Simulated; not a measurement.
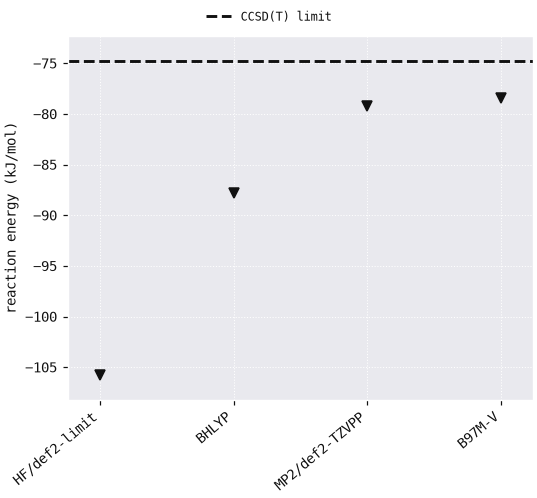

Electronic reaction energy of GeSiH₄BrCl ([Cl][GeH2][SiH2]Br) + BH₃O (BO) → BSiH₄OBr (BO[SiH2]Br) + GeH₃Cl ([Cl][GeH3]) (SMILES in brackets) at several levels (functionals in def2-TZVPP unless a basis is named), isolated molecules at PBE0-D4 triple-zeta geometries, minima by their frequencies, no zero-point or thermal terms. The line is frozen-core CCSD(T) at the basis limit (MP2 extrapolated from triple and quadruple zeta, plus CCSD(T) less MP2 in a smaller set). No dispersion term is added to BHLYP. The distance of MP2/def2-TZVPP to the limit includes basis error.

What do zero-point energy and temperature add?

Zero-point change −5.6 kJ/mol; at 298.15 K and 1 bar the CCSD(T) limit plus thermal terms gives an enthalpy of reaction of −82.0 and a free energy of −79.0 kJ/mol (harmonic PBE0-D4 modes, ideal gas).

Give the values.

```
         level  kJ/mol  less CCSD(T) limit
 HF/def2-limit  −105.7               −30.9
         BHLYP   −87.8               −13.0
MP2/def2-TZVPP   −79.3                −4.5
        B97M-V   −78.4                −3.6
 CCSD(T) limit   −74.8                 0.0
```

Note: no scalar relativity up to krypton; outer-core shells are correlated without core-valence functions, which makes the correlated values less sure; one conformer of each flexible molecule.
